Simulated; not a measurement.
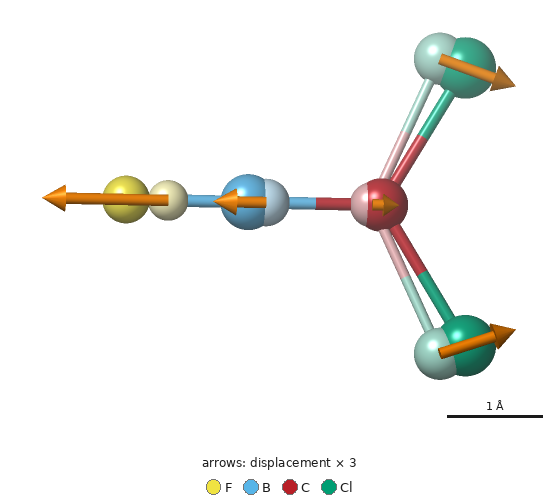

This is a relaxation of BCCl2F. The starting structure is drawn faded, the final one solid; orange arrows show the displacements, 3 times their true length. The two geometries are superimposed by the best rigid fit.

A ball-and-stick model, seen at a tilt.



All numbers below come from RKS PBE-D4/def2-SVP.

Input file:
```yaml
crystal:
  periodic: [false, false, false]
  atoms:
    - {symbol: F, position_ang: [0.444761, -0.582494, 1.631101]}
    - {symbol: B, position_ang: [0.187481, -0.245529, 0.687760]}
    - {symbol: C, position_ang: [-0.092364, 0.121005, -0.338823]}
    - {symbol: Cl, position_ang: [-1.160567, -0.953969, -1.214051]}
    - {symbol: Cl, position_ang: [0.620690, 1.660986, -0.765987]}
basis:
  gaussian: {orbitals: def2-SVP}
hamiltonian: {xc: pbe, dispersion: d4}
relax: {f_tol: 0.03, max_steps: 250}
```

Run as
```bash
dft run in.yaml --threads 2 --pin off --events-out ev --progress --plain --max-ram 4352MiB
```

Atoms of which element are displaced furthest, and by how much?

Fluorine: up to 0.45 Å, against 0.28 Å for chlorine.

Describe the change and its energy.

The atom that moves furthest after the best rigid fit is F1 (0.45 Å). By element the largest moves are F 0.45 Å, Cl 0.28 Å, B 0.19 Å, C 0.10 Å. Near-neighbour distances that change, for instance: B2–Cl4 2.436 → 2.743 Å, B2–C3 1.125 → 1.407 Å, F1–B2 1.034 → 1.293 Å. Bond angles that change, for instance: Cl4–C3–Cl5 131.8° → 118.9°, B2–C3–Cl4 114.1° → 120.5°. The energy falls by 6.442 eV in 6 geometry steps. Largest force component: 29 eV/Å at the start, 0.017 eV/Å at the end. The run took 4.4 s on 2 threads of Intel Xeon 6975P-C, with other jobs on the host.
